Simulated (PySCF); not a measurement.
Single-point calculation of WOH$_{2}$

WOH$_{2}$, computed with RKS-based PBE0, W def2-TZVP with ECP60, O def2-TZVP, H def2-TZVP; non-relativistic Hamiltonian with a scalar-relativistic core potential; density fitting (PySCF 2.14.0).

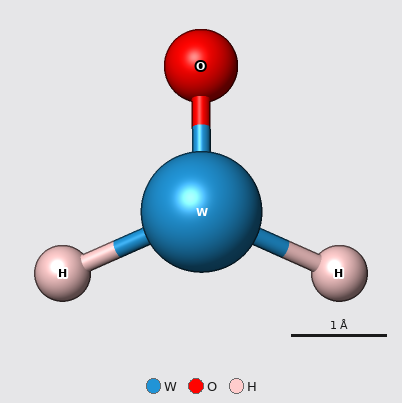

Fig. 1: The input geometry (ball-and-stick view, seen on its broad side). Sticks mark near contacts. Bond lengths as drawn: H–W 1.71 Å and O–W 1.66 Å.

Input:
```python
from pyscf import gto, scf, dft
mol = gto.M(atom='''
W      0.000000     0.049227    -0.117808
O      0.000000    -0.491233     1.447251
H      1.457485    -0.594364    -0.733127
H     -1.457485    -0.594364    -0.733127''',
    basis={'W': 'def2-TZVP', 'O': 'def2-TZVP', 'H': 'def2-TZVP'},
    ecp={'W': 'def2-TZVP'},
    charge=0, spin=0)
mf = dft.RKS(mol, xc='PBE0')
mf.grids.atom_grid = (50, 194)
aux = {'W': 'def2-universal-JKFIT', 'O': 'def2-universal-JKFIT', 'H': 'def2-universal-JKFIT'}
mf = mf.density_fit(auxbasis=aux)
mf.conv_tol = 1e-08
mf.diis_space = 10
mf.max_cycle = 60
mf.init_guess = 'minao'
mf.verbose = 4
mf.kernel()
```

The script is an equivalent of the set-up of the self-consistent field. The run itself was carried out by a driver, which started from the orbitals of the step before it where there was one and computed the further properties.

Machine: 2 threads of Arm Neoverse N1, 98 GiB of memory available, shared host.

Command:
```bash
OMP_NUM_THREADS=2 python axn.py task.json out
```

Log:
```
init E= -124.000859844196
  HOMO = -0.304928257476746  LUMO = -0.272714916136437  gap/eV = 0.87657
cycle= 1 E= -143.126114696209  delta_E= -19.1  |g|= 1.16  |ddm|= 7.42
  HOMO = -0.252281876452766  LUMO = -0.156591647250007  gap/eV = 2.60386
cycle= 2 E= -138.577695160776  delta_E= 4.55  |g|= 4.43  |ddm|= 2.66
  HOMO = -0.175790976243714  LUMO = -0.0829775243003114  gap/eV = 2.52558
cycle= 3 E= -143.381527380484  delta_E= -4.8  |g|= 0.25  |ddm|= 2.23
  HOMO = -0.22012941628255  LUMO = -0.116329685467854  gap/eV = 2.82453
cycle= 4 E= -143.3911417229  delta_E= -0.00961  |g|= 0.174  |ddm|= 0.434
  HOMO = -0.211296032300101  LUMO = -0.106165499208561  gap/eV = 2.86075
cycle= 5 E= -143.398426435146  delta_E= -0.00728  |g|= 0.0315  |ddm|= 0.194
  HOMO = -0.210473168424638  LUMO = -0.103719776448193  gap/eV = 2.90491
cycle= 6 E= -143.398676867027  delta_E= -0.00025  |g|= 0.0115  |ddm|= 0.0274
  HOMO = -0.210979447529944  LUMO = -0.103657363040797  gap/eV = 2.92038
cycle= 7 E= -143.398730862537  delta_E= -5.4e-05  |g|= 0.00342  |ddm|= 0.0183
  HOMO = -0.211045738257759  LUMO = -0.103422598111198  gap/eV = 2.92857
cycle= 8 E= -143.398741665408  delta_E= -1.08e-05  |g|= 0.00135  |ddm|= 0.0115
  HOMO = -0.211329336883079  LUMO = -0.103624314219425  gap/eV = 2.93080
cycle= 9 E= -143.398742699515  delta_E= -1.03e-06  |g|= 0.00101  |ddm|= 0.00405
  HOMO = -0.211208509263326  LUMO = -0.103532343153194  gap/eV = 2.93002
cycle= 10 E= -143.398742951166  delta_E= -2.52e-07  |g|= 0.00022  |ddm|= 0.00101
  HOMO = -0.211191738558036  LUMO = -0.103522318051036  gap/eV = 2.92983
cycle= 11 E= -143.398742969102  delta_E= -1.79e-08  |g|= 1.87e-05  |ddm|= 0.000393
  HOMO = -0.211189327075893  LUMO = -0.10352104667377  gap/eV = 2.92980
cycle= 12 E= -143.398742969352  delta_E= -2.49e-10  |g|= 4.92e-06  |ddm|= 5.48e-05
  HOMO = -0.211188464120173  LUMO = -0.103520685307117  gap/eV = 2.92979
```

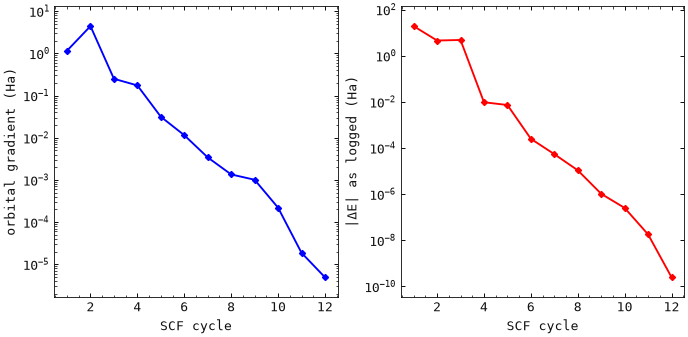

Fig. 2: Convergence of the self-consistent field: orbital gradient and size of the energy change against the SCF cycle. The residual comes down, with one marked jump up, by a factor of about 4, at step 2.

```
Extra cycle  E= -143.398742969379  delta_E= -2.71e-11  |g|= 3.9e-06  |ddm|= 1.72e-05
converged SCF energy = -143.398742969379
```

Key numbers:

- outcome: converged
- SCF energy: −143.398743 hartree
- wall time: 3.9 s (CPU time 6.1 s)
- peak memory: 0.32 GiB
